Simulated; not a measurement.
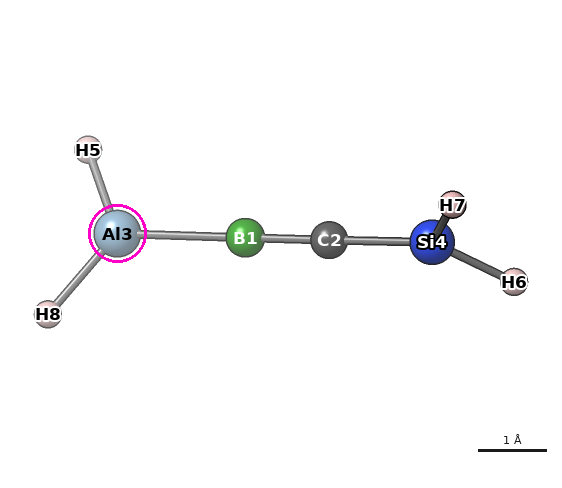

Orthographic view. Depth is shown by fading: the farther an atom, the more it takes the colour of the background. The computed structure is the end point of a PBE0-D4/def2-TZVP optimisation. No frequency run is at hand to confirm it as a minimum.

Q: Which atoms are bonded to the circled atom?

A: The circled atom is Al3; it is bonded to B1, H5, H8.

Q: Which atom is farthest from the viewer?

A: H5, 2.0 Å behind the mean position.

Q: What is the shortest path along bonds from the circled atom to H6?

A: Al3–B1–C2–Si4–H6, 4 bonds; through space the two are 6.09 Å apart.

Q: Which atom is nearest the viewer?

A: H7, 2.4 Å in front of the mean position.

Timing: the PBE0-D4/def2-TZVP run behind this (8 atoms in its input) needed 12 s (wall time) on 2 threads of Intel Xeon 6975P-C. The host was shared, so the time is rough. The program was a development build.
